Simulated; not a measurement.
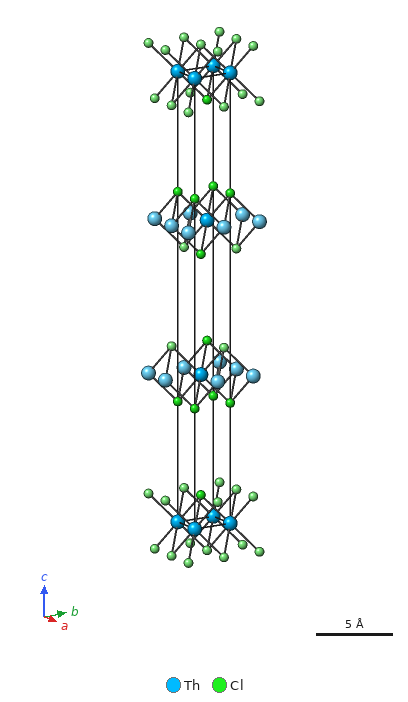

*The structure as given in the input (ball-and-stick view of the cell 3 times as large as that of the calculation, set on its symmetry axes, seen slightly off an axis; neighbours outside the cell are drawn fainter).*

Near neighbours in the crystal (not all of them lie inside the picture): Th has 6 Cl at 2.85 Å; Cl has 3 Th at 2.85 Å.

## ThCl2: single-point calculation

The run: single-point calculation of ThCl2 (R-3m, 3 atoms in the cell). Method and program: DFT, PBEsol, plane waves, PAW, no spin polarisation.

The structure was built on a prototype by a generator; it need not be a known phase.

Input
```yaml
crystal:
  lattice:
    - [1.769057953099, 1.021366085417, 10.0361278004]
    - [-1.769057953099, 1.021366085417, 10.0361278004]
    - [0.0, -2.042732170884, 10.0361278004]
  atoms:
    - { symbol: Th, position: [0.0, 0.0, 0.0] }
    - { symbol: Cl, position: [0.2672947038, 0.2672947038, 0.2672947038] }
    - { symbol: Cl, position: [0.7327052962, 0.7327052962, 0.7327052962] }
basis:
  ecutwfc: 420
  ecutrho_ratio: 4
kpoints:
  mp_grid: { grid: [10, 10, 10] }
hamiltonian:
  xc: pbesol
scf:
  occupations: { method: gaussian, width: 0.05 }
  mixing: { preconditioner: ldos }
output:
  forces: true
  stress: true
```

Hardware: 4 threads of an Arm (aarch64) CPU, shared host.

Run as:
```bash
dft run input.yaml --threads 4 --pin off --max-ram 4096MiB --backend cpu --events-out ev --progress --plain --runs-dir out
```

Output
```
basis.fft_grid_basis auto: the FFT boxes are laid along the combinations [[1, 0, -1], [0, 1, -1], [0, 0, 1]] of the cell's own vectors, 3.538, 3.538 and 10.242 Å long. The dense box has 24×24×72 points. Along the cell's own vectors, as sized, it would have 72×72×72, 9.00 times as many. Of the 12 symmetry operations that the crystal satisfies within crystal.symmetry.tolerance (time reversal apart; of a slab, those that keep its plane) the dense box along the cell's own vectors carries 12, and the one as laid loses 8 of those. basis.fft_grid_basis: typed keeps the cell's own vectors: state it where this run's energies or levels are differenced outside the engine with another run's, or held beside a run that keeps those vectors.
Engine: dft, aarch64-unknown-linux-gnu
Pseudopotentials: kind: paw
Pseudopotential: Th, paw, valence charge 12, recommended cutoff 420 eV (normal), Th.paw
Pseudopotential: Cl, paw, valence charge 7, recommended cutoff 420 eV (normal), Cl.paw
Functional definition: PBEsol
  exchange = pbesol_x
  correlation = pbesol_c
Crystal: 3 atoms, lattice volume = 108.803 Å³
Basis set: ecut = 420 eV, 2115 PW (Γ), FFT grids on a1−a3, a2−a3, a3, exchange–correlation on 48×48×144 points (8 copies of the dense FFT grid, shifted against one another)
Bands: 17, of which v1, the nominal top of the filled ones, is band 13 counted from 1 (12 counted from 0)
Symmetry: 12 space group operations
Space group: R-3m (ITA 166), of the structure as read, at distance tolerance 4.8e-5 Å
k-points: 116 of 1000
Non-local potential: Th, projectors of the file, l = 0: 3, l = 1: 2, l = 2: 2, l = 3: 3
Non-local potential: Cl, projectors of the file, l = 0: 2, l = 1: 2, l = 2: 2
PAW form: soft (Blöchl's): semilocal exchange-correlation on the pseudo side does not see the compensation charge
PAW frozen core: Th, regenerated for the run's functional, and the local potential with it (the file was generated under x = pbe(κ = 0.804, μ = 0.2195149727645171), c = pbe(β = 0.06672455060314922))
PAW frozen core: Cl, regenerated for the run's functional, and the local potential with it (the file was generated under x = pbe(κ = 0.804, μ = 0.2195149727645171), c = pbe(β = 0.06672455060314922))
PAW one-centre angular grid: Th, 590 points (default); XC on 64 Gauss nodes
PAW one-centre angular grid: Cl, 110 points (default); XC on 64 Gauss nodes
Initial density: superposition of atomic densities (neutral atoms: chi_scale 0, normalization atom), corrected by the library's trained network
Initial wavefunctions: pseudopotential atomic-orbital guess
Functional: x = pbesol(κ = 0.804, μ = 0.12345679012345678), c = pbesol(β = 0.046)
SCF iter   1: F=—  HF=-15183.216602 eV  |F-HF|=—  |Δ(HF+E_count)|=         —  Δρ=4.78e-3  dr2=2.20e-2  ethr=1.77e-3  ⟨swp⟩=6.1  Hψ=10534  notcnv=0
SCF iter   2: F=—  HF=-15183.227050 eV  |F-HF|=—  |Δ(HF+E_count)|=   1.04e-2  Δρ=2.55e-3  dr2=3.17e-2  ethr=8.47e-5  ⟨swp⟩=3.0  Hψ=5139  notcnv=0  defer=6
SCF iter   3: F=—  HF=-15183.226337 eV  |F-HF|=—  |Δ(HF+E_count)|=   7.13e-4  Δρ=2.61e-3  dr2=3.22e-2  ethr=8.47e-5  ⟨swp⟩=3.1  Hψ=4046  notcnv=0  defer=6
SCF iter   4: F=—  HF=-15183.220418 eV  |F-HF|=—  |Δ(HF+E_count)|=   5.92e-3  Δρ=1.06e-3  dr2=5.58e-3  ethr=8.47e-5  ⟨swp⟩=1.4  Hψ=3051  notcnv=0  defer=6
SCF iter   5: F=—  HF=-15183.219306 eV  |F-HF|=—  |Δ(HF+E_count)|=   1.11e-3  Δρ=2.26e-4  dr2=2.05e-4  ethr=2.15e-5  ⟨swp⟩=2.0  Hψ=2952  notcnv=0  defer=6
SCF iter   6: F=—  HF=-15183.219255 eV  |F-HF|=—  |Δ(HF+E_count)|=   5.04e-5  Δρ=3.30e-5  dr2=2.08e-6  ethr=7.90e-7  ⟨swp⟩=2.0  Hψ=2809  notcnv=0  defer=6
SCF iter   7: F=—  HF=-15183.219254 eV  |F-HF|=—  |Δ(HF+E_count)|=   9.12e-7  Δρ=6.69e-6  dr2=9.37e-8  ethr=3.85e-10  ⟨swp⟩=4.9  Hψ=11354  notcnv=0
SCF iter   8: F=-15183.219254 eV  HF=-15183.219254 eV  |F-HF|=2.06e-10  |Δ(HF+E_count)|=   2.39e-8  Δρ=1.65e-6  dr2=1.57e-9  ethr=3.60e-10  ⟨swp⟩=3.0  Hψ=7992  notcnv=0
SCF 1 converged in 8 iterations: F = -15183.219254 eV  dr2 = 1.57e-9
  greatest PAW one-centre occupation: 0.978 electrons in one spin orbital (limit 2), on the Th atom at site 0 (counted from 0), in its partial waves of l = 0
SCF converged after 8 iterations
Free energy (F): -15183.219254 eV
Harris-Foulkes:  -15183.219254 eV  (|F-HF|=2.06e-10)
Internal energy: -15183.219137 eV  (E = F + TS)
E sigma→0 (E₀):  -15183.219196 eV
Entropy (-TS):   -0.000118 eV (-0.039 meV/atom)
Fermi energy:    5.413149 eV
--- Per-component energies (eV) ---
  E_band       = -171.092628
  E_kinetic    = 550.174107
  E_local      = -2700.402587  (includes V_loc(G=0)·N_el)
  E_nonlocal   = 217.346500
  E_hartree    = 1112.992604
  E_xc         = -599.233306
  E_vxc        = -422.397842  (∫ρ·V_xc dr)
  E_paw        = -13157.291176  (= ΣΔE_a)
  E_vpaw       = -41.798623  (= ΣTr[D̂ρ^β])
  E_aug_tail   = 0.000187  (compensation charges beyond the density's cutoff)
  E_ewald      = -607.099657
  E_core_change = 0.294193  (= ΣΔE_core)
  E_smearing   = -0.000118  (= −TS)
  E_closure    = 0.000000  (closes the sum)
  Σ components = -15183.219254   (vs F -15183.219254, Δ=0.00e0)
--- Forces (eV/Å), atoms counted from 1 ---
  atom   1  Th    -0.00000000     0.00000000    -0.00000000
  atom   2  Cl    -0.00000000     0.00000000    -0.00148578
  atom   3  Cl     0.00000000    -0.00000000     0.00148578
  max |Σ_I F_I| component: 2.17e-19 eV/Å
--- Stress (GPa, compression-positive) ---
       -0.003343       0.000000       0.000000
        0.000000      -0.003343      -0.000000
        0.000000      -0.000000      -0.000564
  P = ⅓ Tr σ = -0.0024 GPa (-0.024 kbar)
```

Results in brief

- outcome: converged
- space group (tolerance 0.01 Å): R-3m (166)
- electrons treated: 26
- free energy: −15183.2193 eV
- Fermi energy: 5.413 eV
- pressure: 0.00 GPa
- largest force (length of the vector): 0.001 eV/Å
- wall time: 3.4 s (CPU time 13 s)
- peak memory: 0.51 GiB

Notes

Settings chosen away from the usual ones: scf.mixing.preconditioner = "ldos". Spin–orbit coupling is left out, which matters for Th.
